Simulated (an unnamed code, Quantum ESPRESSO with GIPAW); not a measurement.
# ¹⁷O NMR of Zn₅Si₇O₁₉ glass, atom by atom

Silicate glass of composition Zn₅Si₇O₁₉, as a cell of 31 atoms that classical molecular dynamics quenched from the melt and PBE relaxed. Each point is one O atom, with its shielding from a GIPAW calculation (PBE, Quantum ESPRESSO), turned into a shift against liquid water by a line through measured crystals, and its coupling from the field gradient by the unnamed code.

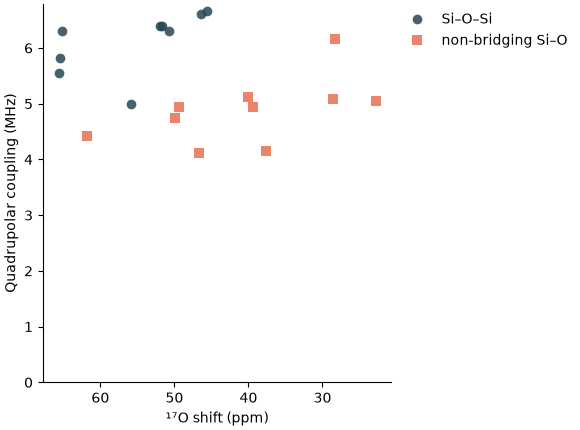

Oxygens in Si–O–Si bridges average 55.4 ppm and oxygens bound to one Si and not bridging 40.5 ppm. They overlap on this axis, so a line's position alone doesn't always tell them apart. Computed so, ¹⁷O couplings come out about 10 to 20 % above those measured in silica. With so few atoms and so fast a quench the model tells how the surroundings show in the spectrum, not how common each is in a real glass.

Measured cost of this study's runs, whether or not they are used above (PBE, Zn5Si7O19, 31 atoms, k-mesh 2×2×2), on shared hosts:

| program | run | cutoff | hardware | wall time |
| --- | --- | --- | --- | --- |
| unnamed code | cell relaxation | 420 eV | 4 threads of Arm Neoverse V1 | 2.3 min |
| unnamed code | SCF and fields at the nuclei | 420 eV | 4 threads of Arm Neoverse V1 | 17 s |

Each time is that of one step. Some steps read the files of earlier runs, which need not all be listed here.

[This study's Quantum ESPRESSO runs used a patched development version (8.0dev).]
